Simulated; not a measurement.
GaSiH7O: several calculations on one system

**1. Relaxation**

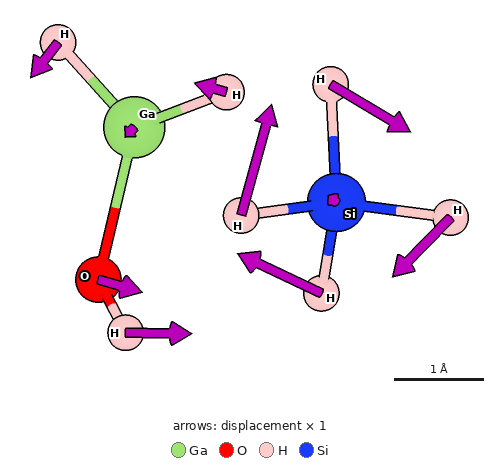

A relaxation of GaSiH7O. The starting structure is drawn; purple arrows show the displacements, at their true length. The two geometries are superimposed by the best rigid fit.

A ball-and-stick model, seen from a free direction.

The run was meant to prepare an end point of a later path (reaction) calculation, from a guessed geometry; whether the relaxed structure still is that end point isn't judged here.

These are results of RKS BHLYP-D4/def2-mTZVP, not measurements. Set-up: no spin polarisation; force threshold 0.03 eV/Å; at most 50 steps.

Q: Atoms of which element are displaced furthest, and by how much?

A: Hydrogen: up to 1.32 Å, against 0.55 Å for oxygen.

Q: What did the optimiser do to the structure, and how much energy did it gain?

A: The largest move after the best rigid fit is that of an H atom, 1.32 Å. Largest moves by element: H 1.32 Å, O 0.55 Å, Ga 0.17 Å, Si 0.16 Å. Some distances before and after: Ga–Si 3.530 → 3.391 Å, Ga–H 2.214 → 2.310 Å, H–Si 1.470 → 1.487 Å, Ga–O 1.788 → 1.796 Å. Bond angles that change, for instance: H–Si–H 109.5° → 106.4°, H–Si–H 110.1° → 112.3°. The energy falls by 24.4 kJ/mol in 24 accepted moves (28 points after the start). The largest force component goes from 0.52 to 0.014 eV/Å. The line search rejected the trial steps at points 3, 9, 14, 26 of the run, counted from 0. The forces were under the threshold at step 8 (counted from 0), but the run went on from there.

Limits of the set-up: the start holds two separate molecules, 2.2 Å apart at their closest, whose relative position is a soft coordinate.

**2. Relaxation**

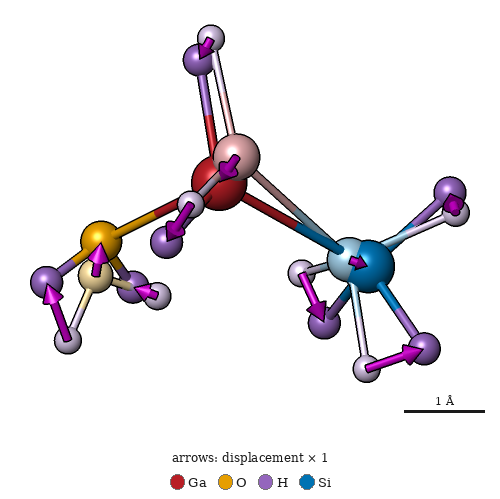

A relaxation of GaSiH7O. The starting structure is drawn faded, the final one solid; purple arrows show the displacements, at their true length. The two geometries are superimposed by the best rigid fit.

The picture is a ball-and-stick view, seen from a free direction.

The run was meant to prepare an end point of a later path (reaction) calculation, from a guessed geometry; whether the relaxed structure still is that end point isn't judged here.

All numbers below come from an electronic-structure code, RKS BHLYP-D4/def2-mTZVP.

The input:
```yaml
crystal:
  periodic: [false, false, false]
  atoms:
    - { symbol: Ga, position_ang: [0.069808, 0.474985, -0.487132] }
    - { symbol: O, position_ang: [-0.11929, -0.087732, 2.430373] }
    - { symbol: H, position_ang: [-1.012254, -0.200172, 2.748722] }
    - { symbol: H, position_ang: [1.405906, -0.251934, -0.870658] }
    - { symbol: H, position_ang: [-1.296248, -0.172835, -0.91003] }
    - { symbol: Si, position_ang: [0.115379, 2.564639, 0.594599] }
    - { symbol: H, position_ang: [0.753519, 2.439637, 1.930551] }
    - { symbol: H, position_ang: [0.884938, 3.612716, -0.111692] }
    - { symbol: H, position_ang: [-1.232587, 3.118189, 0.852237] }
    - { symbol: H, position_ang: [0.117929, 0.839907, 2.63193] }
basis:
  gaussian: { orbitals: def2-mTZVP }
hamiltonian:
  xc: { name: BHLYP }
  dispersion: d4
relax:
  f_tol: 0.03
  max_steps: 50
```

Launched with:
```bash
dft run input.yaml --threads 2 --pin off --max-ram 3072MiB --backend cpu --events-out ev --progress --plain --runs-dir out
```

Question: Describe the change and its energy.

Answer: Over 21 accepted moves (24 points after the start) the energy falls by 0.396 eV. The largest force component goes from 1.1 to 0.011 eV/Å. The line search rejected the trial steps at points 5, 14, 20 of the run, counted from 0. The forces were under the threshold at step 18 (counted from 0), but the run went on from there. The largest moves after the best rigid fit, 0.82 Å, are those of H3 and H9. Largest moves by element: H 0.82 Å, O 0.47 Å, Ga 0.45 Å, Si 0.25 Å. Some distances before and after: Ga1–O2 2.977 → 2.207 Å, Ga1–Si6 2.353 → 2.427 Å, O2–H10 0.978 → 0.958 Å, Ga1–H5 1.570 → 1.578 Å. New bonds form, among them: Ga1–O2 (2.98 → 2.21 Å). Bond angles that change, for instance: Ga1–Si6–H7 110.3° → 107.1°. Among other motions, groups turn about Ga1–Si6 by about 30°. The run took 71 s on 2 threads of Arm Neoverse V2, on a shared host, peak memory 0.23 GiB.

**3. Path**

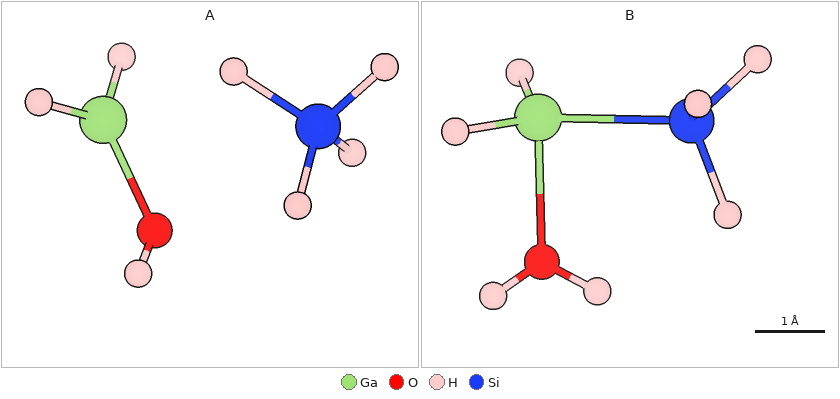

The two relaxed end points of a path for GaSiH₇O, made up at the start of GaH₃O and SiH4. A ball-and-stick model, seen from a free direction.

These are results of an electronic-structure code, RKS BHLYP-D4/def2-mTZVP, not measurements.

Run with 7 movable images; climbing image; force threshold 0.03 eV/Å; iteration limit 53.

Start:
```xyz
10

Ga    0.0041   -0.4319    0.2337
O    -0.3015   -0.1334    1.9782
H    -1.2174   -0.1095    2.2430
H     1.5011   -0.6546   -0.1120
H    -1.2338   -0.5766   -0.7054
Si    0.1878    2.8512    1.0637
H     1.2815    2.5470    1.9892
H     0.4020    4.1667    0.4369
H    -1.1235    2.8234    1.7216
H     0.1867    1.8551   -0.0398
```

End:
```xyz
10

Ga   -0.0680    0.5256   -0.1015
O     0.1759   -0.2997    1.9306
H    -0.5532   -0.8752    2.1630
H     1.1809   -0.1364   -0.7830
H    -1.4848   -0.1338   -0.3225
Si    0.0370    2.8303    0.6509
H     0.2160    2.7994    2.1321
H     1.1707    3.6189    0.1258
H    -1.1909    3.6195    0.4167
H     0.2036    0.3887    2.5968
```

Predict the minimum-energy path and its barrier.

The highest point, image 5, lies 165.3 kJ/mol above the start and 154.4 kJ/mol above the end; the end is at +10.8 kJ/mol relative to the start. Breaking: Si6–H10 (1.49 → 1.84 at the top → 3.13 Å). Forming: Ga1–Si6 (3.39 → 2.75 at the top → 2.43 Å), O2–H10 (2.87 → 1.29 at the top → 0.96 Å). The band converged in 20 iterations, with a climbing image at the top. At the top, the vibrational analysis gives one imaginary mode (1661i cm⁻¹), as a transition state must have.

Energies of the converged images:

```tsv
image	path (Å)	E (kJ/mol)
0	0.00	0.0
1	1.04	2.9
2	2.07	5.2
3	3.11	6.3
4	4.14	17.2
5	5.18	165.3
6	6.34	22.9
7	7.50	11.5
8	8.66	10.8
```

The geometry at the top of the path:

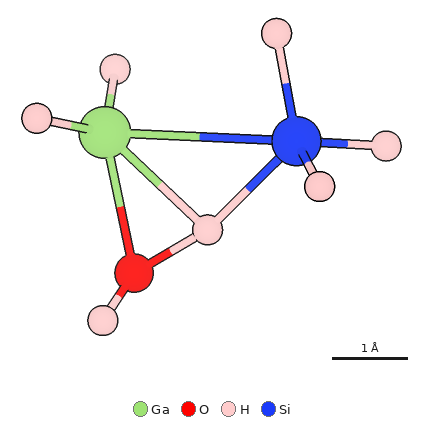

Limits of the set-up: the start holds two separate molecules, 2.3 Å apart at their closest, whose relative position is a soft coordinate.

Cost: 6.3 min on 2 threads of Arm Neoverse V2, on a shared host, peak memory 0.24 GiB.
